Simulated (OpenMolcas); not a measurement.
**triplet NOF: a chain of runs**

Aim: a single-point energy (UHF/STO-3G), then the energy (CASSCF(4,4)/STO-3G), then the energy (CASPT2(4,4)/STO-3G), then the energy (SC-NEVPT2(4,4)/STO-3G), then a single-point energy (MRCI(4,4)/STO-3G) of triplet NOF. 

Program for the calculation: OpenMolcas 26.06.

3 further runs of the same task are left out: 1 that didn't finish, 2 set aside as unsound or not needed.

**1. Starting point**

The species is NOF (3 atoms), meant as a triplet with charge 0. SMILES of the parent species: `O=NF`. The coordinates come from a GFN2-xTB relaxation. That shape belongs to the parent species and isn't relaxed for this state.

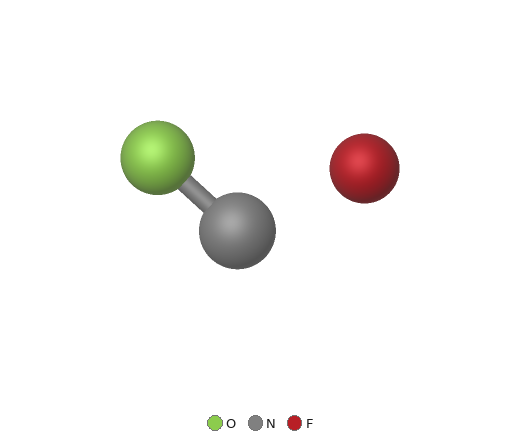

The structure, seen from a chosen angle (oxygen green, nitrogen grey, fluorine red).

**2. The energy at UHF/STO-3G (run 1)**

File input.xyz:

```xyz
3

O      0.881240     0.243070     0.511850
N      0.147270    -0.481640     0.029090
F     -1.028520     0.238580    -0.540950
```

File step1.input:

```
&GATEWAY
 BasLib=$CurrDir
 Coord=input.xyz
 Basis=STO-3G
 Group=NoSym

&SEWARD

&SCF
 UHF
 Spin=3
 Scramble=0.25
 PrOrbitals=1 1
```

The basis set STO-3G is read from a file made from the Basis Set Exchange's data (not shown).

On the command line:

```bash
$ export MOLCAS_MEM=1860
$ pymolcas step1.input > step1.log
```

The program printed (excerpt; [...] marks lines left out):

```text
--- Start Module: gateway ---
[...]
--- Stop Module: gateway /rc=_RC_ALL_IS_WELL_ ---
--- Start Module: seward ---
[...]
      Basis functions           15
--- Stop Module: seward /rc=_RC_ALL_IS_WELL_ ---
--- Start Module: scf ---
[...]
       Convergence after  24 Iterations
[...]
::    Total SCF energy                               -225.4719575308
[...]
      Total spin, S                                     1.0362997771
[...]
      Total electronic charge=   24.000000
      Total            charge=   -0.000000
[...]
      Dipole Moment (debye):
      Origin of the operator (angstrom)=   -0.0690    0.0342   -0.0343
                   X= -8.4304E-02               Y=  4.6184E-01               Z=  3.4632E-03           Total=  4.6948E-01
      Quadrupole Moment (debye*angstrom):
[...]
--- Stop Module: scf /rc=_RC_ALL_IS_WELL_ ---
[...]
```

Run time: 1.9 s. Hardware: 1 thread of Arm Neoverse V1, shared host; peak memory 0.37 GiB.

**3. The energy at CASSCF(4,4)/STO-3G (run 2)**

input.xyz is that of step 2.

File step2.input:

```
&GATEWAY
BASLIB=$CurrDir
COORD=input.xyz
BASIS=STO-3G
GROUP=NoSym
&SEWARD
&RASSCF
FILEORB=$CurrDir/step1.UnaOrb
SPIN=3
NACTEL=4 0 0
INACTIVE=10
RAS2=4
ORBLISTING=Nothing
ORBAPPEAR=Compact
```

The basis set STO-3G is read from a file made from the Basis Set Exchange's data (not shown).

On the command line:

```bash
$ export MOLCAS_MEM=1860
$ pymolcas step2.input > step2.log
```

The program printed (excerpt; [...] marks lines left out):

```text
--- Start Module: gateway ---
[...]
--- Stop Module: gateway /rc=_RC_ALL_IS_WELL_ ---
--- Start Module: seward ---
[...]
      Basis functions           15
--- Stop Module: seward /rc=_RC_ALL_IS_WELL_ ---
--- Start Module: rasscf ---
[...]
      Number of active orbitals                  4
[...]
      Spin quantum number                      1.0
[...]
      Active orbitals                            4
[...]
      Number of CSFs                            15
[...]
      Number of root(s) required                 1
[...]
      Convergence after 14 iterations
[...]
      printout of CI-coefficients larger than  0.05 for root  1
      energy=    -225.508012
      conf/sym  1111     Coeff  Weight
             1  2uu0  -0.96773 0.93651
             6  uduu   0.17715 0.03138
             9  uudu   0.07253 0.00526
            10  uuud  -0.08302 0.00689
            15  0uu2   0.13016 0.01694
      Natural orbitals and occupation numbers for root  1
      sym 1:   1.918695   0.999260   1.000000   0.082045
      ************************************************************************************************************************
      *                                                    Final results                                                     *
[...]
::    RASSCF root number  1 Total energy:   -225.50801164
[...]
      Total electronic charge=   24.000000
      Total            charge=   -0.000000
[...]
      Dipole Moment (debye):
      Origin of the operator (angstrom)=   -0.0690    0.0342   -0.0343
                   X= -9.8443E-02               Y=  5.6204E-01               Z=  6.4930E-03           Total=  5.7063E-01
      Quadrupole Moment (debye*angstrom):
[...]
--- Stop Module: rasscf /rc=_RC_ALL_IS_WELL_ ---
[...]
```

It took 1.9 s on 1 thread of Arm Neoverse V1, shared host; peak memory 0.37 GiB.

**4. The energy at CASPT2(4,4)/STO-3G (run 3)**

input.xyz is that of step 3.

File step3.inp:

```
* FNO CASPT2

&gateway
 baslib=$CurrDir
 coord=input.xyz
 basis=STO-3G
 group=NoSym

&seward

&rasscf
 fileorb=$CurrDir/step2.RasOrb
 spin=3
 nactel=4 0 0
 inactive=10
 ras2=4
 orblisting=Nothing
 orbappear=Compact

&caspt2
 imaginary=0.1
 frozen=3
```

The basis set STO-3G is read from a file made from the Basis Set Exchange's data (not shown).

On the command line:

```bash
$ export MOLCAS_MEM=1860
$ pymolcas step3.inp > step3.log
```

The program printed:

```text
--- Start Module: gateway ---

                                              &GATEWAY

                       available to each process: 1.9 GB of memory, 1 thread

 Basis Set     1 Label: O.STO-3G
 Basis set is read from library:.
 basistype.tbl is not found

 Basis Set     2 Label: N.STO-3G
 Basis set is read from library:.
 basistype.tbl is not found

 Basis Set     3 Label: F.STO-3G
 Basis set is read from library:.
 basistype.tbl is not found

++    Symmetry information:
      ---------------------

                    Character Table for C1

                             E
                    a        1  x, y, xy, Rz, z, xz, Ry, yz, Rx, I
--

++    Basis set information:
      ----------------------

      Basis set label: O.STO-3G.........

      Electronic valence basis set:
      ------------------
      Associated Effective Charge   8.000000 au
      Associated Actual Charge      8.000000 au
      Nuclear Model: Point charge

      Shell  nPrim  nBasis  Cartesian Spherical Contaminant
         s       6       2        X
         p       3       1        X

      Basis set label: N.STO-3G.........

      Electronic valence basis set:
      ------------------
      Associated Effective Charge   7.000000 au
      Associated Actual Charge      7.000000 au
      Nuclear Model: Point charge

      Shell  nPrim  nBasis  Cartesian Spherical Contaminant
         s       6       2        X
         p       3       1        X

      Basis set label: F.STO-3G.........

      Electronic valence basis set:
      ------------------
      Associated Effective Charge   9.000000 au
      Associated Actual Charge      9.000000 au
      Nuclear Model: Point charge

      Shell  nPrim  nBasis  Cartesian Spherical Contaminant
         s       6       2        X
         p       3       1        X
--

++    Molecular structure info:
      -------------------------

                    ************************************************
                    **** Cartesian Coordinates / bohr, angstrom ****
                    ************************************************

     Center  Label                x              y              z                     x              y              z
        1      O1               1.665302       0.459336       0.967256              0.881240       0.243070       0.511850
        2      N2               0.278300      -0.910168       0.054972              0.147270      -0.481640       0.029090
        3      F3              -1.943621       0.450851      -1.022247             -1.028520       0.238580      -0.540950

                    ***************************************
                    *    InterNuclear Distances / bohr    *
                    ***************************************

               1 O1            2 N2            3 F3
    1 O1       0.000000
    2 N2       2.152110        0.000000
    3 F3       4.120986        2.819522        0.000000

                    *******************************************
                    *    InterNuclear Distances / angstrom    *
                    *******************************************

               1 O1            2 N2            3 F3
    1 O1       0.000000
    2 N2       1.138848        0.000000
    3 F3       2.180732        1.492027        0.000000

                    **************************************
                    *    Valence Bond Angles / degree    *
                    **************************************
                          Atom centers                 Phi
                      1 O1       2 N2       3 F3       111.26
--

            Nuclear Potential Energy             65.83673201 au

--- Stop Module: gateway /rc=_RC_ALL_IS_WELL_ ---

--- Start Module: seward ---

                                              &SEWARD

                       available to each process: 1.9 GB of memory, 1 thread

               SEWARD will generate:
                  Multipole Moment integrals up to order  2
                  Kinetic Energy integrals
                  Nuclear Attraction integrals (point charge)
                  One-Electron Hamiltonian integrals
                  Velocity integrals
                  Orbital angular momentum around ( -0.1305   0.0646  -0.0649 )
                  Velocity quadrupole around ( -0.1305   0.0646  -0.0649 )
                  Two-Electron Repulsion integrals

                   Integrals are discarded if absolute value <: 1.00E-14
                   Integral cutoff threshold is set to       <: 1.00E-16

            Nuclear Potential Energy             65.83673201 au

      Basis set specifications :
      Symmetry species         a
      Basis functions           15

--- Stop Module: seward /rc=_RC_ALL_IS_WELL_ ---

--- Start Module: rasscf ---

                                              &RASSCF

                       available to each process: 1.9 GB of memory, 1 thread

      Header of the ONEINT file:
      --------------------------

      OrdInt status: non-squared

      Cartesian coordinates in angstrom:
      -----------------------------------------------------
      No.  Label        X            Y            Z
      -----------------------------------------------------
       1   O1         0.88124000   0.24307000   0.51185000
       2   N2         0.14727000  -0.48164000   0.02909000
       3   F3        -1.02852000   0.23858000  -0.54095000
      -----------------------------------------------------
      Nuclear repulsion energy =   65.83673201

++    Wave function specifications:
      -----------------------------

      Number of closed shell electrons          20
      Number of electrons in active shells       4
      Max number of holes in RAS1 space          0
      Max nr of electrons in RAS3 space          0
      Number of inactive orbitals               10
      Number of active orbitals                  4
      Number of secondary orbitals               1
      Spin quantum number                      1.0
      State symmetry                             1
--

++    Orbital specifications:
      -----------------------

      Symmetry species                           1
                                                 a
      Frozen orbitals                            0
      Inactive orbitals                         10
      Active orbitals                            4
      RAS1 orbitals                              0
      RAS2 orbitals                              4
      RAS3 orbitals                              0
      Secondary orbitals                         1
      Deleted orbitals                           0
      Number of basis functions                 15
--

++    CI expansion specifications:
      ----------------------------

      Number of CSFs                            15
      Number of determinants                    16
      Number of root(s) required                 1
      Root chosen for geometry opt.              1
      CI root used                               1

      highest root included in the CI            1
      max. size of the explicit Hamiltonian     15
--

++    Optimization specifications:
      ----------------------------

      RASSCF algorithm: Conventional
      Maximum number of macro iterations       200
      Maximum number of SX iterations          100
      Threshold for RASSCF energy            1.000E-08
      Threshold for max MO rotation          1.000E-01
      Threshold for max BLB element          1.000E-04
      Level shift parameter                  5.000E-01
      Make Quasi-Newton update
--

      The MO-coefficients are taken from the file:
      step2.RasOrb
      Title: RASSCF average (pseudo-natural) orbitals

      Total molecular charge    0.00

      ************************************************************************************************************************
      *                                            Wave function control section                                             *
      ************************************************************************************************************************

                                         RASSCF iterations: Energy and convergence statistics
                                         ----------------------------------------------------

          iter iter root      energy       change     param      element    value   shift minimum  type update hh:mm:ss
 Nr of preliminary CI iterations:   1
        1   1    3    1  -225.50801164    0.00E+00   9.31E-06   10  14 1  6.55E-06   0.14   0.00    SX    NO    0:00:00
        2   1    3    1  -225.50801164   -9.03E-11   4.06E-06   10  14 1  2.23E-06   0.14   0.00    SX    NO    0:00:00
        3   1    2    1  -225.50801164   -1.52E-11   1.88E-06   10  14 1  7.31E-07   0.14   0.00    SX    NO    0:00:00
        4   1    2    1  -225.50801164   -3.67E-12  -9.35E-07    7  12 1 -3.36E-07   0.14   0.00    SX    NO    0:00:00
      Convergence after  4 iterations
        5   1    2    1  -225.50801164   -1.79E-12  -9.35E-07    7  12 1 -2.89E-07   0.14   0.00    SX    NO    0:00:00

      ************************************************************************************************************************
                                                      Wave function printout:
                       occupation of active orbitals, and spin coupling of open shells (u,d: Spin up or down)
      ************************************************************************************************************************

      Note: transformation to natural orbitals
      has been made, which may change the order of the CSFs.

      printout of CI-coefficients larger than  0.05 for root  1
      energy=    -225.508012
      conf/sym  1111     Coeff  Weight
             1  2uu0  -0.96773 0.93651
             6  uduu   0.17715 0.03138
             9  uudu   0.07253 0.00526
            10  uuud  -0.08302 0.00689
            15  0uu2   0.13016 0.01694

      Natural orbitals and occupation numbers for root  1
      sym 1:   1.918695   0.999260   1.000000   0.082045

      ************************************************************************************************************************
      *                                                    Final results                                                     *
      ************************************************************************************************************************

++    Final optimization conditions:
      ------------------------------

      Average CI energy                            -225.50801164
      RASSCF energy for state  1                   -225.50801164
      Super-CI energy                                -0.00000000
      RASSCF energy change                           -0.00000000
      Max change in MO coefficients               9.162E-07
      Max non-diagonal density matrix element    -9.354E-07
      Maximum BLB matrix element                 -2.891E-07
      (orbital pair   7,  12 in symmetry   1)
      Norm of electronic gradient            6.253E-07
--

      Final state energy(ies):
      ------------------------

::    RASSCF root number  1 Total energy:   -225.50801164
      Von Neumann Entropy (Root   1) =  1.24661

      Mulliken population analysis for root number:  1
      -----------------------------------------------

++    Molecular charges:
      ------------------

      Mulliken charges per centre
      ---------------------------

                O1      N2      F3
      Total    8.0200  6.9828  8.9973

      N-E     -0.0200  0.0172  0.0027

      Total electronic charge=   24.000000

      Total            charge=   -0.000000
--

      Expectation values of various properties for root number:  1
      -----------------------------------------------------------

++    Molecular properties:
      ---------------------

      Charge (e):
                      =   -0.0000
      Dipole Moment (debye):
      Origin of the operator (angstrom)=   -0.0690    0.0342   -0.0343
                   X= -9.8459E-02               Y=  5.6205E-01               Z=  6.4892E-03           Total=  5.7064E-01
      Quadrupole Moment (debye*angstrom):
      Origin of the operator (angstrom)=   -0.0690    0.0342   -0.0343
                  XX= -1.3384E+01              XY= -6.1165E-01              XZ= -2.2854E-01              YY= -1.3881E+01
                  YZ= -4.2266E-01              ZZ= -1.3260E+01
      In traceless form (debye*angstrom)
                  XX=  1.8718E-01              XY= -9.1747E-01              XZ= -3.4281E-01              YY= -5.5911E-01
                  YZ= -6.3399E-01              ZZ=  3.7194E-01
--

      Mulliken spin population analysis for root number:  1
      ---------------------------------------------------

++    Molecular charges:
      ------------------

      Mulliken spin population per centre
      ---------------------------

                O1      N2      F3
      Total    0.9134  0.6617  0.4249

      Total electronic spin=    2.000000
--

      Average orbitals are written to the RASORB file
      Natural orbitals for root   1 are written to the RASORB.1 file
      Spin density orbitals for root   1 are written to the SPDORB.1 file

--- Stop Module: rasscf /rc=_RC_ALL_IS_WELL_ ---

--- Start Module: caspt2 ---

                                              &CASPT2

                       available to each process: 1.9 GB of memory, 1 thread

 ###############################################################################
 ###    WARNING: User changed nr of frozen orbitals.                         ###
 ###############################################################################

++    Wave function specifications:
      -----------------------------

      Number of closed shell electrons          14
      Number of electrons in active shells       4
      Max number of holes in RAS1 space          0
      Max number of electrons in RAS3 space      0
      Number of inactive orbitals                7
      Number of active orbitals                  4
      Number of secondary orbitals               1
      Spin quantum number                      1.0
      State symmetry                             1
      Number of CSFs                            15
      Number of CASSCF root(s) available         1
      CASPT2 state passed to geometry opt.       1
      A file JOBMIX will be created
      This is a CASSCF or RASSCF reference function
--

++    Orbital specifications:
      -----------------------

      Symmetry species                           1
                                                 a
      Frozen orbitals                            3
      Inactive orbitals                          7
      Active orbitals                            4
      Secondary orbitals                         1
      Deleted orbitals                           0
      Number of basis functions                 15
--

++    CASPT2 specifications:
      ----------------------

      Type of calculation                        SS-CASPT2
      Fock operator                              state-specific
      IPEA shift                                 0.25
      Real shift                                 0.00
      Imaginary shift                            0.10
      The input orbitals will be transformed to quasi-canonical
--

--------------------------------------------------------------------------------
 Estimated memory requirements:
  POLY3 :                   250665
  RHS:                      253264
  SIGMA :                   251792
  PRPCTL:                        0
 Available workspace:    232490435

++ CASPT2 computation for group   1

********************************************************************************
 Multi-State initialization phase begins for group   1
--------------------------------------------------------------------------------
********************************************************************************
 Compute H0 matrices for state    1
--------------------------------------------------------------------------------
--------------------------------------------------------------------------------
 H0 matrices have been computed.

********************************************************************************
  CASPT2 EQUATION SOLUTION
--------------------------------------------------------------------------------
 Invalid disk address                    -8
 I/O error in DaFile_checkarg
 Unit =                    45

--- Stop Module: caspt2 /rc=-6 ---

.########################.
.# Non-zero return code #.
.########################.

    Timing: Wall=1.48 User=1.13 System=0.34
```

Wall time 1.7 s (1 thread of Arm Neoverse V1, shared host); peak memory 0.37 GiB.

The run ended with an error.

(Part 1 of 2 ends here.)
